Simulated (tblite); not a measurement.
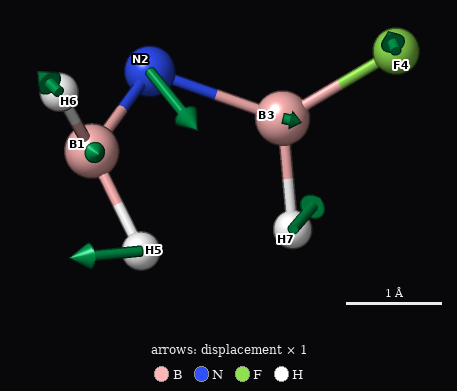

This is a relaxation of B₂NH₃F (multiplicity 2). The starting structure is drawn; green arrows show the displacements, at their true length. The two geometries are superimposed by the best rigid fit.

Style: ball-and-stick. Shown at a tilt.

The calculation used tblite 0.8.0, GFN2-xTB geometry optimisation, gas phase. 

Describe the change and its energy.

The atom that moves furthest after the best rigid fit is N2 (1.00 Å). By element the largest moves are N 1.00 Å, H 0.85 Å, F 0.34 Å, B 0.26 Å. Near-neighbour distances that change, for instance: B1–N2 1.531 → 1.323 Å, N2–B3 1.499 → 1.366 Å, B3–F4 1.448 → 1.332 Å, B1–H5 1.188 → 1.179 Å. Bond angles that change, for instance: B1–N2–B3 107.6° → 172.9°, N2–B1–H5 115.5° → 122.8°, N2–B3–H7 115.4° → 121.7°. The energy falls by 195.8 kJ/mol in 53 geometry steps.

Cost: the GFN2-xTB geometry optimisation behind this (7 atoms in its input) took 0.16 s of wall time on one thread of Arm Neoverse V1, with a peak memory of 0.18 GiB. The host was shared, so the time is rough.
